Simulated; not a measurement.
# Simulated scanning tunnelling microscopy of Pd(310)

Constant-current images of Pd(310), simulated with PBE, 16 × 10 k-points in the plane, at a sample bias of −1.5 V and +1.5 V. Heights count from the topmost atom.

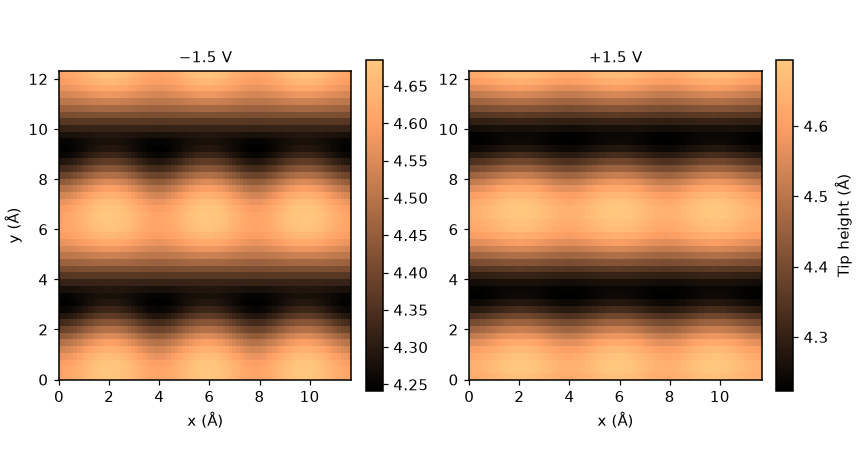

At −1.5 V, where electrons tunnel out of filled states of the sample, the tip stands highest over a Pd atom of the outermost layer, and its height varies by 0.44 Å. At +1.5 V, where electrons tunnel into empty states of the sample, the tip stands highest over a Pd atom of the outermost layer, and its height varies by 0.47 Å. Both polarities show the maximum at the same kind of site. The images rest on the density of states at the tip's centre (Tersoff–Hamann), without a real tip's shape or forces.

Run time: 5.7 min on 4 threads of Arm Neoverse V1, shared host (SCF and DOS, PBE, Pd, 15 atoms, k-mesh 16×10×1, cutoff 420 eV).
